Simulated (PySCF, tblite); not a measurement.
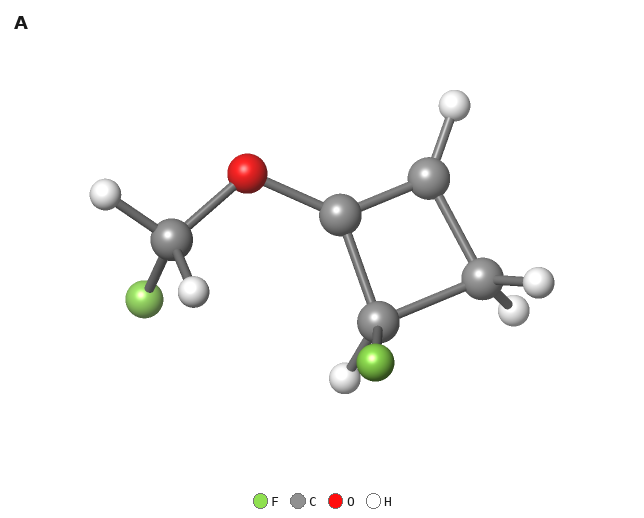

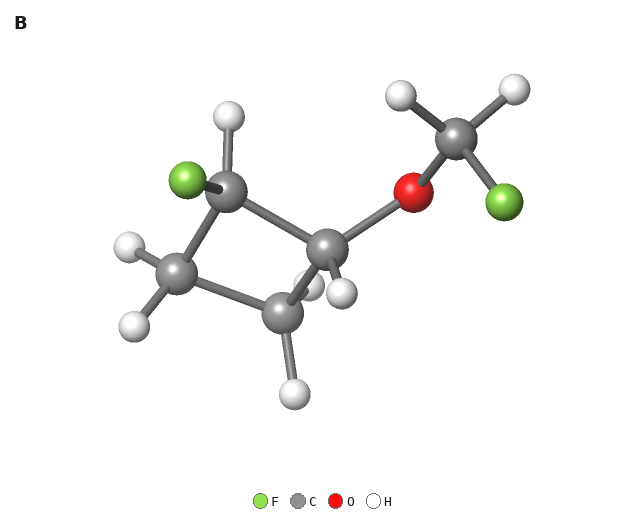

Two related species, optimised with GFN2-xTB; properties computed with PySCF 2.14.0. Both: charge 0, singlet.

Question. Identify both.

Answer. A is C5H6F2O (FCOC1=CC[C@H]1F), B is C5H8F2O (FCO[C@@H]1CC[C@H]1F).

Compare them. With CAM-B3LYP/def2-SVPD: dipole moment (D), HOMO–LUMO gap (eV), HOMO energy (Kohn–Sham orbital) (eV), lowest vertical singlet excitation (eV), mean static polarisability (bohr³). With PBE0/pcSseg-1: shielding of O (ppm), Hirshfeld charge of O (e), IAO charge of O (e). With GFN2-xTB: mean O–C length (Å).

```json
{"quantity": "dipole moment (D)", "A": "0.87", "B": "2.13"}
{"quantity": "HOMO–LUMO gap (eV)", "A": "9.46", "B": "11.06"}
{"quantity": "HOMO energy (Kohn–Sham orbital) (eV)", "A": "−8.53", "B": "−9.67"}
{"quantity": "lowest vertical singlet excitation (eV)", "A": "6.55", "B": "8.04"}
{"quantity": "mean static polarisability (bohr³)", "A": "63.0", "B": "63.3"}
{"quantity": "shielding of O (ppm)", "A": "166.1", "B": "219.7"}
{"quantity": "Hirshfeld charge of O (e)", "A": "−0.11", "B": "−0.14"}
{"quantity": "IAO charge of O (e)", "A": "−0.31", "B": "−0.38"}
{"quantity": "mean O–C length (Å)", "A": "1.368", "B": "1.391"}
```

Each is one conformer, and GFN2-xTB frequency runs at these geometries show minima.

Wall time of the runs with 14 to 16 atoms in the input: PBE0/pcSseg-1 NMR shielding in PySCF (2 runs), 37 to 44 s each; TDDFT CAM-B3LYP/def2-SVPD in PySCF (2 runs), 95 s to 1.8 min each. They ran on one thread of Arm Neoverse N1. The times give a sense of scale, and aren't a controlled comparison. The hosts were shared, so the times are rough.
